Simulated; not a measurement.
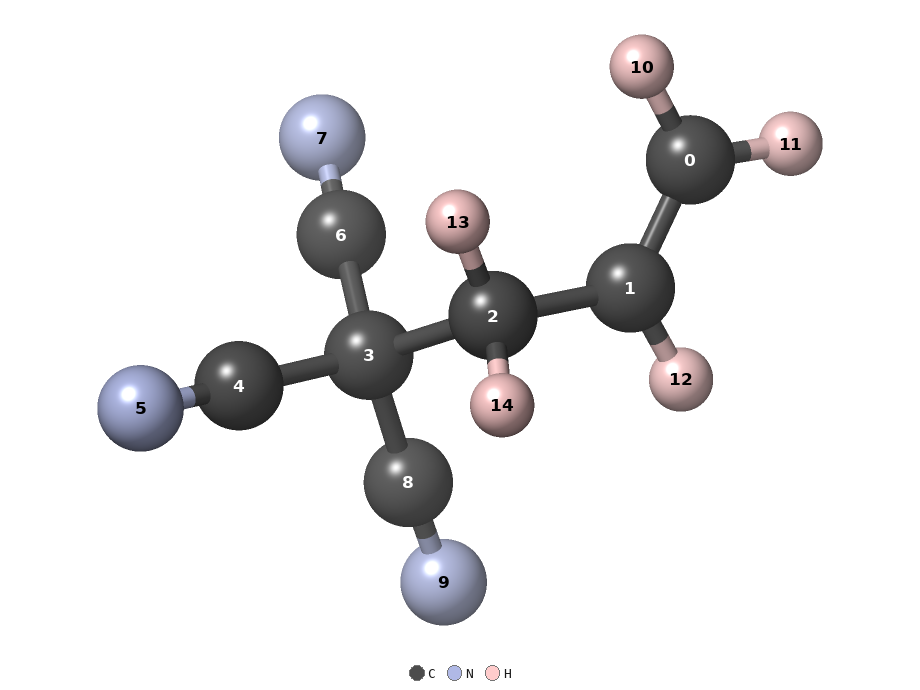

The structure as it stands in the input. Atoms are numbered from 0, in the order of the input.

The calculation was set up as follows.

```yaml
crystal:
  periodic: [false, false, false]
  atoms:
    - {symbol: C, position_ang: [0.423126, -2.340814, 0.399403]}
    - {symbol: C, position_ang: [0.817205, -1.081941, 0.512945]}
    - {symbol: C, position_ang: [0.629267, -0.066803, -0.561340]}
    - {symbol: C, position_ang: [-0.413068, 1.035679, -0.164001]}
    - {symbol: C, position_ang: [-0.504003, 2.020290, -1.251302]}
    - {symbol: N, position_ang: [-0.538821, 2.759758, -2.127983]}
    - {symbol: C, position_ang: [-1.730151, 0.418128, 0.045776]}
    - {symbol: N, position_ang: [-2.744004, -0.099795, 0.186898]}
    - {symbol: C, position_ang: [0.021002, 1.709076, 1.068871]}
    - {symbol: N, position_ang: [0.401711, 2.208770, 2.028945]}
    - {symbol: H, position_ang: [-0.067175, -2.705694, -0.497382]}
    - {symbol: H, position_ang: [0.577763, -3.053104, 1.200612]}
    - {symbol: H, position_ang: [1.300692, -0.740716, 1.424489]}
    - {symbol: H, position_ang: [0.266407, -0.524527, -1.482960]}
    - {symbol: H, position_ang: [1.560038, 0.461695, -0.782971]}
basis:
  gaussian: {orbitals: def2-SVP}
hamiltonian: {xc: {name: PBE}}
md: {timestep: 1 fs, n_steps: 30, ensemble: nve, temperature: 1500, initial_velocities: maxwell_boltzmann, seed: 909}
```

It was started with:

```sh
dft run in.yaml --threads 2 --pin off --events-out ev --progress --plain --max-ram 32768MiB --backend cpu
```

What the program printed (its end):

```
mean field -11782.38360860 eV, -432.9946112297 hartree, gradient 1.1e-5 eV, S^2 0.000000; 0 other end points of the search recorded, 0 dependent functions left out
the calculation of the forces begins
reference -11782.38364291 eV, -432.9946124904 hartree; 34, 34 occupied and 131, 131 virtual orbitals, 1912 factors
1912 factors; their error is unknown
mean field -11782.38360860 eV, -432.9946112297 hartree, gradient 1.6e-5 eV, S^2 0.000000; 1 other end points of the search recorded, 0 dependent functions left out
the calculation of the forces begins
reference -11782.38364291 eV, -432.9946124904 hartree; 34, 34 occupied and 131, 131 virtual orbitals, 1912 factors
md step    30: t =    30.00 fs  T =   742.9 K  F+E_penalty+E_count = -11782.38360860 eV  E_kin = 1.248282 eV  conserved = -11781.13532703 eV  (37 SCF iters)
Total energy: -11782.38364291 eV, -432.9946124904 hartree
Atom 0 at    -0.064906    -2.113987     0.643650 Å, force     0.192830     2.196777    -1.643065 eV/Å
Atom 1 at     0.765552    -1.063845     0.461509 Å, force     1.834074    -1.067549     2.344720 eV/Å
Atom 2 at     0.854091    -0.000732    -0.498088 Å, force    -0.872796     1.314951    -3.063033 eV/Å
Atom 3 at    -0.457364     1.173836    -0.230392 Å, force     0.573784    -0.631809    -0.388069 eV/Å
Atom 4 at    -0.647638     2.142198    -1.410620 Å, force     0.716878    -1.536422     2.407898 eV/Å
Atom 5 at    -0.596482     2.986704    -2.211411 Å, force    -0.176996     0.386731    -0.677661 eV/Å
Atom 6 at    -1.644735     0.251287    -0.011687 Å, force     1.739286     2.353738    -0.331694 eV/Å
Atom 7 at    -2.445430    -0.560134     0.202531 Å, force    -1.153322    -0.576458     0.084453 eV/Å
Atom 8 at     0.025976     1.805346     1.049184 Å, force    -1.542116    -0.998102    -2.748033 eV/Å
Atom 9 at     0.543421     1.948290     2.070766 Å, force     0.859041     0.707051     1.941237 eV/Å
Atom 10 at    -0.977794    -2.223675     0.073825 Å, force    -0.339617    -0.818029    -0.224481 eV/Å
Atom 11 at     0.182098    -2.495321     1.575661 Å, force    -0.220598    -2.116629     2.026493 eV/Å
Atom 12 at     1.546509    -1.053656     1.294963 Å, force    -0.495636     0.444949    -0.904760 eV/Å
Atom 13 at     0.598312    -0.358532    -1.545706 Å, force     0.015513     0.209737     0.634194 eV/Å
Atom 14 at     1.885771     0.467966    -0.618418 Å, force    -1.130323     0.131064     0.541800 eV/Å
Dipole moment:     0.364727    -0.443411    -0.138128 e Å
```

The calculation finished and met its thresholds.

Run time: the calculation behind this (15 atoms in its input) took 1.8 min on 2 threads of AMD EPYC 7R13. The host was shared with other jobs. The program was a development build.
